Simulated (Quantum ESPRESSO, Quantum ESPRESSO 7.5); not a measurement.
## 2H-MoSe2, 1 layer, stepped through biaxial strain

What law, if any, do the results for 2H-MoSe2, 1 layer follow against biaxial strain?

Calculated with Quantum ESPRESSO 7.5; plane-wave DFT, PBE, GBRV ultrasoft pseudopotentials.

### 1. The structure

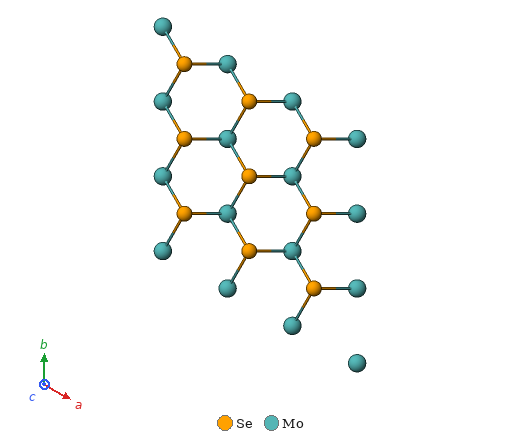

The starting structure, seen from above (selenium orange, molybdenum teal). 3×3×1 cells are drawn. Bonds to atoms that aren't drawn are left out. Some periodic images of atoms are drawn too.

The cell holds 3 atoms: 2 Se and 1 Mo. Its edges and angles: a = 3.320 Å, b = 3.320 Å, c = 18.531 Å, α = 90.0°, β = 90.0°, γ = 120.0°. It derives from MoSe2. Vacuum lies along c.

Set-up: Cell and atoms are first relaxed; each strained cell is then held and the atoms relax in it. A periodic run with 15 Å of vacuum in the starting cell gives the vacuum levels, and bands follow along a path.

Members -2, -1, 0, 1 and 2 took the same steps and show in the table alone.

### 2. Relaxing cell and ions of the reference

What the set-up leaves free in this member is relaxed.

The input, ref.relax.in:

```
&control
  prefix = 'ref.relax'
  outdir = './out'
  pseudo_dir = './pseudo'
  nstep = 80
  forc_conv_thr = 0.0004
  calculation = 'vc-relax'
  etot_conv_thr = 1e-06
/
&system
  ibrav = 0
  nat = 3
  ntyp = 2
  ecutwfc = 50
  ecutrho = 250
  occupations = 'smearing'
  smearing = 'fd'
  degauss = 0.004
/
&electrons
  conv_thr = 1e-09
  mixing_beta = 0.4
  electron_maxstep = 120
  mixing_mode = 'plain'
/
&ions
/
&cell
  cell_dofree = '2Dxy'
  press_conv_thr = 0.3
/
ATOMIC_SPECIES
  Se  78.9710  se_pbe_v1.uspp.F.UPF
  Mo  95.9500  mo_pbe_v1.uspp.F.UPF
CELL_PARAMETERS angstrom
  3.32000000000000 0.00000000000000 0.00000000000000
  -1.66000000000000 2.87520434056434 0.00000000000000
  0.00000000000000 0.00000000000000 18.53106367355032
ATOMIC_POSITIONS crystal
  Se  0.333333333300 0.666666666700 0.404725823197
  Mo  0.000000000000 0.000000000000 0.500000000000
  Se  0.333333333300 0.666666666700 0.595274176803
K_POINTS automatic
  12 12 1 0 0 0
```

Started as:

```
OMP_NUM_THREADS=1 mpirun -n 4 pw.x -nk 4 -in ref.relax.in > ref.relax.out
```

Log:

```text
Program PWSCF v.7.5 starts
[citation notice left out]

     Parallel version (MPI & OpenMP), running on       4 processor cores
     Number of MPI processes:                 4
     Threads/MPI process:                     1

     MPI processes distributed on     1 nodes
[...]
Current dimensions of program PWSCF are:
     Max number of different atomic species (ntypx) = 10
     Max number of k-points (npk) =  40000
     Max angular momentum in pseudopotentials (lmaxx) =  4
     Message from routine setup:
     using ibrav=0 with symmetry is DISCOURAGED, use correct ibrav instead

     K-points division:     npool     =       4
     Subspace diagonalization in iterative solution of the eigenvalue problem:
     a serial algorithm will be used

     G-vector sticks info
     --------------------
     sticks:   dense  smooth     PW     G-vecs:    dense   smooth      PW
     Sum         673     547    163                79713    57055    9369

     Using Slab Decomposition

     bravais-lattice index     =            0
     lattice parameter (alat)  =       6.2739  a.u.
     unit-cell volume          =    1193.7235 (a.u.)^3
     number of atoms/cell      =            3
     number of atomic types    =            2
     number of electrons       =        26.00
     number of Kohn-Sham states=           17
     kinetic-energy cutoff     =      50.0000  Ry
     charge density cutoff     =     250.0000  Ry
     scf convergence threshold =      1.0E-09
     mixing beta               =       0.4000
     number of iterations used =            8  plain     mixing
     energy convergence thresh.=      1.0E-06
     force convergence thresh. =      4.0E-04
     press convergence thresh. =      3.0E-01
     Exchange-correlation= SLA  PW   PBE  PBE
                           (   1   4   3   4   0   0   0)
     nstep                     =           80

     celldm(1)=   6.273891  celldm(2)=   0.000000  celldm(3)=   0.000000
     celldm(4)=   0.000000  celldm(5)=   0.000000  celldm(6)=   0.000000

     crystal axes: (cart. coord. in units of alat)
               a(1) = (   1.000000   0.000000   0.000000 )
               a(2) = (  -0.500000   0.866025   0.000000 )
               a(3) = (   0.000000   0.000000   5.581646 )

     reciprocal axes: (cart. coord. in units 2 pi/alat)
               b(1) = (  1.000000  0.577350 -0.000000 )
               b(2) = (  0.000000  1.154701  0.000000 )
               b(3) = (  0.000000 -0.000000  0.179159 )

     PseudoPot. # 1 for Se read from file:
     ./pseudo/se_pbe_v1.uspp.F.UPF
     Pseudo is Ultrasoft + core correction, Zval =  6.0
     Generated by new atomic code, or converted to UPF format
     Using radial grid of  877 points,  6 beta functions with:
                l(1) =   0
                l(2) =   0
                l(3) =   1
                l(4) =   1
                l(5) =   2
                l(6) =   2
     Q(r) pseudized with  8 coefficients,  rinner =    1.300   1.300   1.300
                                                       1.300   1.300

     PseudoPot. # 2 for Mo read from file:
     ./pseudo/mo_pbe_v1.uspp.F.UPF
     Pseudo is Ultrasoft + core correction, Zval = 14.0
     Generated by new atomic code, or converted to UPF format
     Using radial grid of  889 points,  6 beta functions with:
                l(1) =   0
                l(2) =   0
                l(3) =   1
                l(4) =   1
                l(5) =   2
                l(6) =   2
     Q(r) pseudized with  6 coefficients,  rinner =    1.000   1.000   1.000
                                                       1.000   1.000

     atomic species   valence    mass     pseudopotential
     Se                6.00    78.97100     Se( 1.00)
     Mo               14.00    95.95000     Mo( 1.00)

     12 Sym. Ops. (no inversion) found

   Cartesian axes

     site n.     atom                  positions (alat units)
         1        Se     tau(   1) = (  -0.0000000   0.5773503   2.2590361  )
         2        Mo     tau(   2) = (   0.0000000   0.0000000   2.7908228  )
         3        Se     tau(   3) = (  -0.0000000   0.5773503   3.3226095  )

     number of k points=    19  Fermi-Dirac smearing, width (Ry)=  0.0040
                       cart. coord. in units 2pi/alat
        k(    1) = (   0.0000000   0.0000000   0.0000000), wk =   0.0138889
        k(    2) = (   0.0000000   0.0962250   0.0000000), wk =   0.0833333
        k(    3) = (   0.0000000   0.1924501   0.0000000), wk =   0.0833333
        k(    4) = (   0.0000000   0.2886751   0.0000000), wk =   0.0833333
        k(    5) = (   0.0000000   0.3849002   0.0000000), wk =   0.0833333
        k(    6) = (   0.0000000   0.4811252   0.0000000), wk =   0.0833333
        k(    7) = (   0.0000000  -0.5773503   0.0000000), wk =   0.0416667
        k(    8) = (   0.0833333   0.1443376   0.0000000), wk =   0.0833333
        k(    9) = (   0.0833333   0.2405626   0.0000000), wk =   0.1666667
        k(   10) = (   0.0833333   0.3367877   0.0000000), wk =   0.1666667
[...]
k(   19) = (   0.3333333   0.5773503   0.0000000), wk =   0.0277778

     Dense  grid:    79713 G-vectors     FFT dimensions: (  32,  32, 180)

     Smooth grid:    57055 G-vectors     FFT dimensions: (  30,  30, 160)

     Estimated max dynamical RAM per process >     131.68 MB

     Estimated total dynamical RAM >     468.34 MB

     Initial potential from superposition of free atoms

     starting charge      25.9988, renormalised to      26.0000

     negative rho (up, down):  2.161E-03 0.000E+00
     Starting wfcs are   21 randomized atomic wfcs

     total cpu time spent up to now is        1.6 secs

     per-process dynamical memory:    64.8 Mb

     Self-consistent Calculation

     iteration #  1     ecut=    50.00 Ry     beta= 0.40
     Davidson diagonalization with overlap
     ethr =  1.00E-02,  avg # of iterations =  2.0

     Threshold (ethr) on eigenvalues was too large:
     Diagonalizing with lowered threshold

     Davidson diagonalization with overlap
     ethr =  7.50E-04,  avg # of iterations =  1.1

     negative rho (up, down):  2.243E-03 0.000E+00

     total cpu time spent up to now is        4.4 secs

     total energy              =    -226.60569065 Ry
     estimated scf accuracy    <       0.21110964 Ry

     iteration #  2     ecut=    50.00 Ry     beta= 0.40
[...]
negative rho (up, down):  2.174E-03 0.000E+00

[...]
total energy              =    -226.60759146 Ry
     estimated scf accuracy    <       0.70126758 Ry

[...]
Se               0.3333333333        0.6666666667        0.4079111218
Mo               0.0000000000        0.0000000000        0.5000000000
Se               0.3333333333        0.6666666667        0.5920888782

[...]
NEW-OLD atomic charge density approx. for the potential
     New effective cutoffs (rho, wfc):  251.83   50.46

     negative rho (up, down):  2.203E-03 0.000E+00

     total cpu time spent up to now is       43.5 secs

     per-process dynamical memory:    68.8 Mb

     Self-consistent Calculation

     iteration #  1     ecut=    50.00 Ry     beta= 0.40
     Davidson diagonalization with overlap
     ethr =  1.00E-06,  avg # of iterations =  7.8

     negative rho (up, down):  2.194E-03 0.000E+00

     total cpu time spent up to now is       46.5 secs

     total energy              =    -226.69390535 Ry
     estimated scf accuracy    <       0.00061624 Ry

[...]
iteration #  8     ecut=    50.00 Ry     beta= 0.40
[...]
negative rho (up, down):  2.181E-03 0.000E+00

[...]
End of self-consistent calculation

[...]
the Fermi energy is     0.8202 ev

!    total energy              =    -226.69414767 Ry
     estimated scf accuracy    <          2.1E-10 Ry
     smearing contrib. (-TS)   =      -0.00000001 Ry
     internal energy E=F+TS    =    -226.69414766 Ry

     The total energy is F=E-TS. E is the sum of the following terms:
     one-electron contribution =    -891.44632272 Ry
     hartree contribution      =     447.29755813 Ry
     xc contribution           =     -78.76028429 Ry
     ewald contribution        =     296.21490122 Ry

     convergence has been achieved in   8 iterations

     negative rho (up, down):  2.181E-03 0.000E+00

     Forces acting on atoms (cartesian axes, Ry/au):

     atom    1 type  1   force =    -0.00000000   -0.00000000    0.01955839
     atom    2 type  2   force =     0.00000000    0.00000000    0.00000000
     atom    3 type  1   force =    -0.00000000   -0.00000000   -0.01955839

     Total force =     0.027660     Total SCF correction =     0.000022

     Computing stress (Cartesian axis) and pressure

     negative rho (up, down):  2.181E-03 0.000E+00
          total   stress  (Ry/bohr**3)                   (kbar)     P=       -6.74
  -0.00001509  -0.00000000   0.00000000           -2.22       -0.00        0.00
   0.00000000  -0.00001509   0.00000000            0.00       -2.22        0.00
   0.00000000   0.00000000  -0.00010720            0.00        0.00      -15.77

     Energy error            =      3.6E-03 Ry
     Gradient error          =      2.0E-02 Ry/Bohr
     Cell gradient error     =      2.2E+00 kbar

     number of scf cycles    =   3
     number of bfgs steps    =   2

     enthalpy           old  =    -226.6905730859 Ry
     enthalpy           new  =    -226.6941476706 Ry

     CASE: enthalpy          _new < enthalpy          _old

     new trust radius        =       0.0602055013 bohr
     new conv_thr            =       0.0000000005 Ry

     new unit-cell volume =   1178.75605 a.u.^3 (   174.67363 Ang^3 )
     density =      2.41363 g/cm^3

CELL_PARAMETERS (angstrom)
   3.299120492   0.000000000   0.000000000
  -1.649560246   2.857122156   0.000000000
   0.000000000   0.000000000  18.531063674

ATOMIC_POSITIONS (crystal)
Se               0.3333333333        0.6666666667        0.4096303636
Mo               0.0000000000        0.0000000000        0.5000000000
Se               0.3333333333        0.6666666667        0.5903696364

[...]
NEW-OLD atomic charge density approx. for the potential
     New effective cutoffs (rho, wfc):  252.58   50.63

     negative rho (up, down):  2.187E-03 0.000E+00

     total cpu time spent up to now is       61.7 secs

     per-process dynamical memory:    68.8 Mb

[...]
!    total energy              =    -226.69527692 Ry
[...]
Total force =     0.000944     Total SCF correction =     0.000013
[...]
number of bfgs steps    =   3
[...]
new trust radius        =       0.0052346366 bohr
[...]
!    total energy              =    -226.69532523 Ry
[...]
Total force =     0.001148     Total SCF correction =     0.000000
[...]
number of bfgs steps    =   4
[...]
new trust radius        =       0.0057581003 bohr
[...]
!    total energy              =    -226.69536791 Ry
[...]
Total force =     0.001833     Total SCF correction =     0.000007
[...]
number of bfgs steps    =   5
[...]
new trust radius        =       0.0086371504 bohr
[...]
!    total energy              =    -226.69542027 Ry
[...]
Total force =     0.001926     Total SCF correction =     0.000008
[...]
number of bfgs steps    =   6
[...]
new trust radius        =       0.0129557256 bohr
[...]
!    total energy              =    -226.69546767 Ry
[...]
Total force =     0.001249     Total SCF correction =     0.000005
[...]
number of bfgs steps    =   7
[...]
new trust radius        =       0.0074547313 bohr
[...]
!    total energy              =    -226.69547628 Ry
[...]
Total force =     0.000334     Total SCF correction =     0.000005
[...]
number of bfgs steps    =   8
[...]
new trust radius        =       0.0004488558 bohr
[...]
!    total energy              =    -226.69547643 Ry
[...]
Total force =     0.000117     Total SCF correction =     0.000000
[...]
Self-consistent Calculation

     iteration #  1     ecut=    50.00 Ry     beta= 0.40
     Davidson diagonalization with overlap
     ethr =  1.00E-06,  avg # of iterations = 12.6

     negative rho (up, down):  2.309E-03 0.000E+00

     total cpu time spent up to now is      182.4 secs

     total energy              =    -226.62021325 Ry
     estimated scf accuracy    <       0.20994560 Ry

[...]
iteration # 13     ecut=    50.00 Ry     beta= 0.40
[...]
negative rho (up, down):  2.281E-03 0.000E+00

[...]
End of self-consistent calculation

          k = 0.0000 0.0000 0.0000 (  7057 PWs)   bands (ev):

   -60.8550 -34.9921 -34.8304 -34.8304 -14.1601 -13.1633  -5.3640  -2.1217
    -2.1217  -1.8182  -1.1475  -1.1475  -0.2488   2.8377   2.8377   3.0741
     3.0741

          k =-0.0000 0.0963 0.0000 (  7059 PWs)   bands (ev):

   -60.8536 -34.9887 -34.8467 -34.8341 -14.0679 -13.1126  -5.2495  -2.3649
    -2.1168  -2.0285  -1.3008  -0.9953  -0.2793   2.5689   2.6600   2.9322
     2.9805

          k =-0.0000 0.1925 0.0000 (  7088 PWs)   bands (ev):

   -60.8497 -34.9795 -34.8912 -34.8444 -13.8041 -12.9681  -4.9438  -2.9652
    -2.6631  -1.7678  -1.6657  -1.0104  -0.4406   2.0635   2.3062   2.5962
     3.3017

          k =-0.0000 0.2888 0.0000 (  7102 PWs)   bands (ev):

   -60.8443 -34.9669 -34.9514 -34.8583 -13.4097 -12.7536  -4.6299  -3.6265
    -3.3109  -2.0794  -1.3989  -1.3278  -0.7713   1.8307   2.2373   2.5171
     3.6232

          k =-0.0000 0.3851 0.0000 (  7112 PWs)   bands (ev):

   -60.8390 -35.0109 -34.9543 -34.8722 -12.9620 -12.5144  -4.8643  -3.9837
    -3.8163  -2.4307  -1.6404  -1.0239  -0.9711   1.9372   1.9871   2.9788
     3.8491

          k =-0.0000 0.4814 0.0000 (  7120 PWs)   bands (ev):

   -60.8350 -35.0541 -34.9450 -34.8824 -12.5855 -12.3192  -5.3777  -4.5039
    -3.7804  -2.6600  -1.8148  -0.8319  -0.7593   1.8881   2.1638   3.3748
     3.9691

[...]
-60.8317 -35
[key lines of the parts left out:]
total energy              =    -226.69547386 Ry
the Fermi energy is     0.7321 ev
convergence has been achieved in   6 iterations
```

It took 3.5 min on 4 MPI ranks of Arm Neoverse V1, shared host; peak memory 0.61 GiB.

The steps of the relaxation:

```
step  energy less that of the first step (eV)  largest force (eV/Å)  volume (Å³)
   1                                   0.0000                1.3657       176.89
   2                                  -0.0721                0.9730       176.03
   3                                  -0.1207                0.5029       175.23
   4                                  -0.1361                0.0172       174.67
   5                                  -0.1368                0.0209       174.94
   6                                  -0.1373                0.0333       175.23
   7                                  -0.1381                0.0350       175.67
   8                                  -0.1387                0.0227       176.34
   9                                  -0.1388                0.0061       176.72
  10                                  -0.1388                0.0021       176.71
  11                                  -0.1388                0.0021       176.71
```

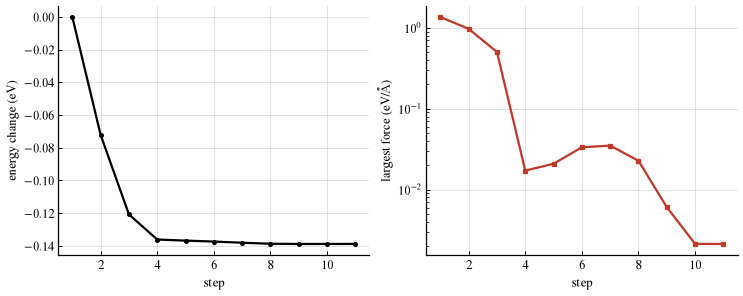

Energy and largest force along the relaxation.

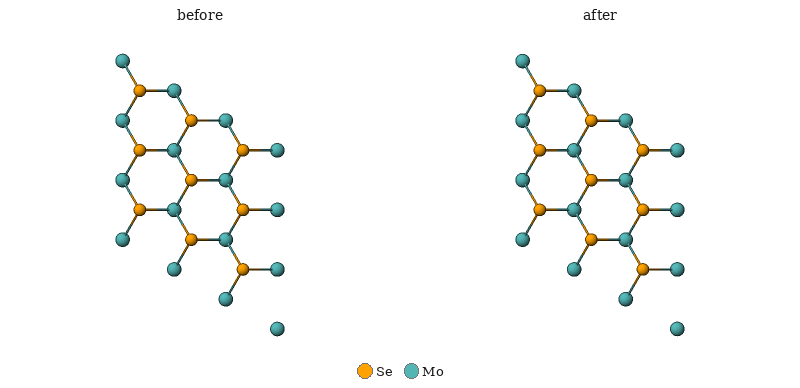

Before and after, at one scale. Bonds to atoms that aren't drawn are left out.

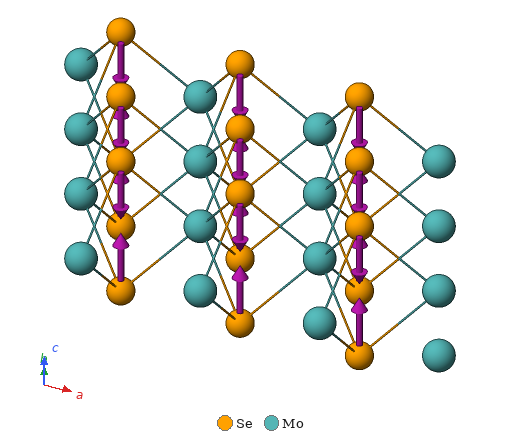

Displacements in the relaxation, exaggerated, measured against the changing cell; the longest in the cell stands for 0.10 Å. Bonds to atoms that aren't drawn are left out. 3×3×1 cells are drawn. Some periodic images of atoms are drawn too.

```
cell as run  before  after  change
      a (Å)   3.320  3.318  -0.1 %
      b (Å)   3.320  3.318  -0.1 %
```

The atoms that moved most (Å, along periodic axes as changes of fractional coordinates times the final cell, across vacuum about the mean position):

```
atom     dx     dy      dz  length
 Se1  0.000  0.000   0.096   0.096
 Se3  0.000  0.000  -0.096   0.096
```

Final coordinates:

```xyz
3
Lattice="3.3183 0.0000 0.0000 -1.6592 2.8738 0.0000 0.0000 0.0000 18.5311" Properties=species:S:1:pos:R:3
Se    0.0000    1.9158    7.5964
Mo    0.0000    0.0000    9.2655
Se    0.0000    1.9158   10.9346
```

 The last row is no step: it is a fresh SCF in the final cell with a new plane-wave basis, +0 meV from the row before.

Numbers from this step:

| Item | Value |
| --- | --- |
| free energy | -3084.3490 eV |
| Fermi energy | 0.7321 eV |

[end of part 1 of 7]

[Logs are printed without paths, hosts, clocks, repeated set-up lines and the standing remarks that a program may print on its own settings, such as how far it seeks lower states.]

[Hosts, paths, dates, database ids (printed as entryN), source tags and the programs' standing remarks are cut or masked in the printed files.]

[Maps of the electrostatic potential energy from the unnamed code leave out the sawtooth potential of an applied field or a dipole correction, so their vacuum need not be flat; planar profiles and work functions include it.]
